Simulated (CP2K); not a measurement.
# PM3 run of Si2H3BrO (SMILES [SiH3]O[Si]Br)

Aim: the vertical electron affinity of Si2H3BrO at PM3, from 2 runs. 

The results are computed with CP2K 2026.2.

3 further runs of the same task are left out: 1 that didn't finish, 2 set aside as unsound or not needed.

## 1. The molecule

Si2H3BrO has 7 atoms, charge 0, and is taken as a singlet. As SMILES, `[SiH3]O[Si]Br`. The coordinates come from a PBE0-D4/def2-TZVP relaxation. This is one conformer, not always the lowest.

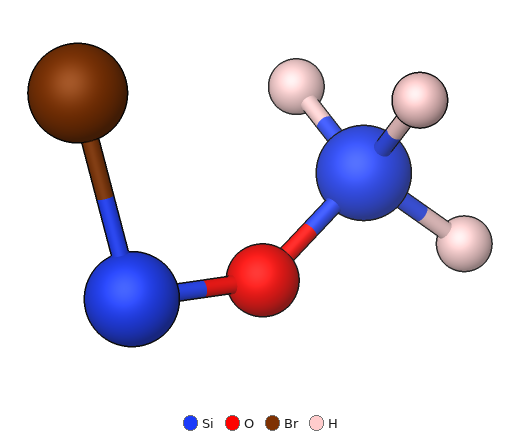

The structure, seen from a chosen angle (silicon blue, oxygen red, bromine brown, hydrogen pink).

## 2. Energy and forces at PM3

Input file molecule.inp:

```
&GLOBAL
 PROJECT molecule
 RUN_TYPE ENERGY_FORCE
 PRINT_LEVEL MEDIUM
&END

&FORCE_EVAL
 METHOD QS
 &DFT
  &QS
   METHOD PM3
   EPS_DEFAULT 1.0E-10
   &SE
    &COULOMB
     CUTOFF [angstrom] 50
     RC_RANGE [angstrom] 0
    &END
    &EXCHANGE
     CUTOFF [angstrom] 50
     RC_RANGE [angstrom] 0
    &END
   &END
  &END
  ! cluster boundary conditions
  &POISSON
   PERIODIC NONE
   POISSON_SOLVER ANALYTIC
  &END
  &SCF
   SCF_GUESS ATOMIC
   EPS_SCF 1.0E-06
   MAX_SCF 40
   &OT
    MINIMIZER DIIS
    PRECONDITIONER FULL_SINGLE_INVERSE
   &END
   &OUTER_SCF
    EPS_SCF 1.0E-06
    MAX_SCF 10
   &END
  &END
  &PRINT
   &MOMENTS
    PERIODIC F
    REFERENCE COM
    MAX_MOMENT 1
   &END
   &MO_CUBES
    NLUMO 1
    NHOMO -1
    WRITE_CUBE F
   &END
   &HIRSHFELD OFF
   &END
  &END
 &END
 &SUBSYS
  ! box in angstrom
  &CELL
   ABC 18.9 20.1 18.2
   PERIODIC NONE
  &END
  &COORD
   Si     9.864450    11.126500     9.479800
   O     10.396550     9.604600     9.888600
   Si    10.025850     8.021700     9.841300
   Br     7.984950     8.051200     8.797200
   H      9.670750    11.207300     8.013100
   H      8.594350    11.413200    10.186900
   H     10.915050    12.078300     9.909300
  &END
 &END
 ! extra output
 &PRINT
  &FORCES ON
  &END
 &END
&END
```

Run with:

```
$ OMP_NUM_THREADS=1 cp2k.psmp -i molecule.inp > molecule.out 2>&1
```

The log of the run:

```text
CP2K| version string:                                       CP2K version 2026.2
[...]
 GLOBAL| Method name                                                        CP2K
[...]
 GLOBAL| Run type                                                   ENERGY_FORCE
[...]
                             - Atoms:                                          7
[...]
                             - Spherical basis functions:                     19
[...]
 Number of electrons:                                                         24
[...]
     1 OT DIIS     0.80E-01    0.0     0.33608167       -28.1292807453 -2.81E+01
[...]
    10 OT DIIS     0.80E-01    0.0     0.00000083       -30.8999089248 -8.99E-11
  *** SCF run converged in    10 steps ***
  Core-core repulsion energy [eV]:                           1066.63689974130330
  Core Hamiltonian energy [eV]:                             -1392.81376933822094
  Two-electron integral energy [eV]:                        -1029.30482657427251
  Electronic energy [eV]:                                   -1907.46618262535708
  Total energy [eV]:                                         -840.82928288405378
  Atomic reference energy [eV]:                               836.59931194769126
  Heat of formation [kcal/mol]:                               -97.54545483403875
[...]
 SE_DIPOLE| Moment [Debye]         -3.15741304      -2.62114726      -1.37470762
 SE_DIPOLE| Derivative [a.u.]       0.00000000       0.00000000       0.00000000
 *** WARNING in qs_scf_post_se.F:140 :: Printing of MO cube files not ***
 *** implemented for Semi-Empirical method.                           ***
 ENERGY| Total FORCE_EVAL ( QS ) energy [hartree]            -30.899908924788626
 FORCES| Atomic forces [hartree/bohr]
 FORCES|   Atom     x               y               z               |f|
 FORCES|      1 -1.28865841E-03  2.35420938E-03 -8.76014126E-04   2.82317960E-03
 FORCES|      2 -4.21651527E-03 -4.11147266E-02  1.53057805E-03   4.13587042E-02
 FORCES|      3  8.59751190E-03  2.49650660E-02  2.15130125E-03   2.64915049E-02
 FORCES|      4  1.89240515E-05  8.09396147E-04 -5.64591084E-05   8.11583559E-04
 FORCES|      5 -1.20991837E-03  3.39662623E-03 -5.03686942E-03   6.19443506E-03
 FORCES|      6 -4.44896125E-03  4.02070104E-03  1.53054945E-03   6.18885084E-03
 FORCES|      7  2.54761735E-03  5.56872776E-03  7.56913897E-04   6.17041341E-03
 FORCES| Sum     3.22658567E-16 -2.49800181E-16  9.02056208E-17
 FORCES| Total atomic force                                       4.17906371E-16
[...]
```

Wall time 1.2 s (1 thread of Intel Xeon 6975P-C (Granite Rapids), shared host); peak memory 0.19 GiB.

## 3. The doublet anion, same level

Input file job.inp:

```
&GLOBAL
  PROJECT_NAME job
  RUN_TYPE ENERGY_FORCE
  PRINT_LEVEL MEDIUM
&END GLOBAL

&FORCE_EVAL
  METHOD Quickstep
  &DFT
    CHARGE -1
    MULTIPLICITY 2
    UNRESTRICTED_KOHN_SHAM T
    &QS
      METHOD PM3
      EPS_DEFAULT 1.0E-10
      &SE
        &COULOMB
          CUTOFF [angstrom] 50
          RC_RANGE [angstrom] 0
        &END COULOMB
        &EXCHANGE
          CUTOFF [angstrom] 50
          RC_RANGE [angstrom] 0
        &END EXCHANGE
      &END SE
    &END QS
    # isolated system
    &POISSON
      PERIODIC NONE
      POISSON_SOLVER ANALYTIC
    &END POISSON
    &SCF
      SCF_GUESS ATOMIC
      EPS_SCF 1.0E-06
      MAX_SCF 50
      &OT
        MINIMIZER DIIS
        PRECONDITIONER FULL_ALL
      &END OT
      &OUTER_SCF
        EPS_SCF 1.0E-06
        MAX_SCF 5
      &END OUTER_SCF
    &END SCF
    &PRINT
      &MOMENTS
        PERIODIC F
        REFERENCE COM
        MAX_MOMENT 1
      &END MOMENTS
      &MO_CUBES
        NLUMO 3
        NHOMO -1
        WRITE_CUBE F
      &END MO_CUBES
      &HIRSHFELD OFF
      &END HIRSHFELD
    &END PRINT
  &END DFT
  # structure
  &SUBSYS
    &CELL
      ABC 18.9 20.1 18.2
      PERIODIC NONE
    &END CELL
    &COORD
      Si     9.864450    11.126500     9.479800
      O     10.396550     9.604600     9.888600
      Si    10.025850     8.021700     9.841300
      Br     7.984950     8.051200     8.797200
      H      9.670750    11.207300     8.013100
      H      8.594350    11.413200    10.186900
      H     10.915050    12.078300     9.909300
    &END COORD
  &END SUBSYS
  # extra output
  &PRINT
    &FORCES ON
    &END FORCES
  &END PRINT
&END FORCE_EVAL
```

Run with:

```
$ OMP_NUM_THREADS=1 cp2k.psmp job.inp > job.out
```

The log of the run:

```text
CP2K| version string:                                       CP2K version 2026.2
[...]
 GLOBAL| Method name                                                        CP2K
[...]
 GLOBAL| Run type                                                   ENERGY_FORCE
[...]
                             - Atoms:                                          7
[...]
                             - Spherical basis functions:                     19
[...]
 Number of electrons:                                                         13
[...]
     1 OT DIIS     0.15E+00    0.0     0.17170184       -28.4237573718 -2.84E+01
[...]
    50 OT DIIS     0.15E+00    0.0     0.00000094       -30.9561077700 -5.22E-10
  *** SCF run converged in    50 steps ***
  Core-core repulsion energy [eV]:                           1066.63689974130330
  Core Hamiltonian energy [eV]:                             -1415.19280114431422
  Two-electron integral energy [eV]:                         -987.60525966250907
  Electronic energy [eV]:                                   -1908.99543097556852
  Total energy [eV]:                                         -842.35853123426546
  Atomic reference energy [eV]:                               836.59931194769126
  Heat of formation [kcal/mol]:                              -132.81076235501070
[...]
 SE_DIPOLE| Moment [Debye]          1.61864376      -4.79942877       1.25935987
 SE_DIPOLE| Derivative [a.u.]       0.00000000       0.00000000       0.00000000
 *** WARNING in qs_scf_post_se.F:140 :: Printing of MO cube files not ***
 *** implemented for Semi-Empirical method.                           ***
 ENERGY| Total FORCE_EVAL ( QS ) energy [hartree]            -30.956107770277786
 FORCES| Atomic forces [hartree/bohr]
 FORCES|   Atom     x               y               z               |f|
 FORCES|      1  7.59142694E-04 -1.90873240E-02  2.08084746E-03   1.92154146E-02
 FORCES|      2  7.61443527E-03  4.23413547E-03  3.50774348E-03   9.39211328E-03
 FORCES|      3  6.03692727E-03 -6.64673493E-03  3.66703296E-03   9.69900546E-03
 FORCES|      4 -9.24221500E-03 -1.08271989E-04 -4.69631219E-03   1.03675267E-02
 FORCES|      5 -2.08109199E-03  6.42658077E-03 -7.15557548E-03   9.84043418E-03
 FORCES|      6 -6.42697583E-03  7.25157498E-03  1.65992265E-03   9.83090541E-03
 FORCES|      7  3.33977759E-03  7.93003967E-03  9.36341123E-04   8.65542479E-03
 FORCES| Sum    -2.28983499E-16 -2.22044605E-16  1.24900090E-16
 FORCES| Total atomic force                                       3.42545299E-16
[...]
```

Run time: 1.4 s. Hardware: 1 thread of Intel Xeon 6975P-C (Granite Rapids), shared host; peak memory 0.19 GiB.

## 4. Results

At PM3:

| quantity | value |
| --- | --- |
| singlet Si2H3BrO: total energy | -30.89991 Eh |
| singlet Si2H3BrO: dipole moment | 4.33 D |
| singlet Si2H3BrO: heat of formation at this unrelaxed shape | -97.5 kcal/mol |
| singlet Si2H3BrO: largest force on an atom | 2.127 eV/Å |
| doublet anion: total energy | -30.95611 Eh |
| doublet anion: heat of formation at this unrelaxed shape | -132.8 kcal/mol |
| doublet anion: largest force on an atom | 0.988 eV/Å |
| vertical electron affinity (to the doublet anion) | 1.529 eV |

At fixed nuclei the extra electron is bound by 1.53 eV (148 kJ/mol). The largest force (singlet Si2H3BrO) is 2.13 eV/Å: the shape isn't a stationary point for this species at this level. A minimal valence basis can't be trusted even for the sign of an electron affinity.
